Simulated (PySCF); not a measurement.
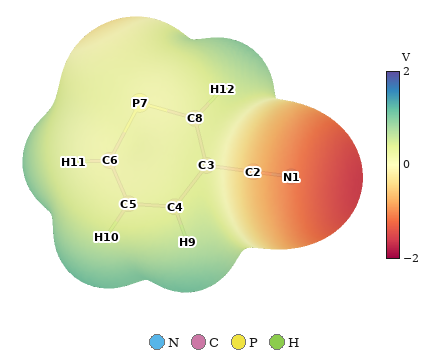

C6H4NP. The electrostatic potential painted on the density surface at 0.001 e/bohr³, seen at a tilt; the colour scale runs from red (negative) to blue (positive).

Geometry: GFN2-xTB.

These are results of CAM-B3LYP/def2-SVPD, SCF density, gas phase in PySCF, not measurements.

```xyz
12

N     3.3310   -1.0396   -0.2968
C     2.2645   -0.6343   -0.1871
C     0.9488   -0.1240   -0.0506
C    -0.1221   -1.0059   -0.1992
C    -1.4360   -0.5881   -0.0832
C    -1.8008    0.7153    0.1866
P    -0.7104    2.0461    0.4256
C     0.8040    1.2303    0.2240
H     0.0909   -2.0437   -0.4115
H    -2.2170   -1.3264   -0.2115
H    -2.8568    0.9449    0.2583
H     1.7050    1.8248    0.3193
```

### Describe the electrostatic potential map.

The most negative region (about −1.6 V, or −37 kcal/mol for a unit charge) lies over N1, the most positive (about +1.1 V, or +25 kcal/mol for a unit charge) over H9, H10 and H11. N1 is a likely acceptor of a hydrogen bond.

### What dipole moment does the calculation give?

Its dipole moment is 4.02 D.

Run time: the TDDFT CAM-B3LYP/def2-SVPD run behind this (12 atoms in its input) needed 51 s of wall time on one thread of Arm Neoverse V1, with a peak memory of 0.9 GiB. The host was shared, so the time is rough.
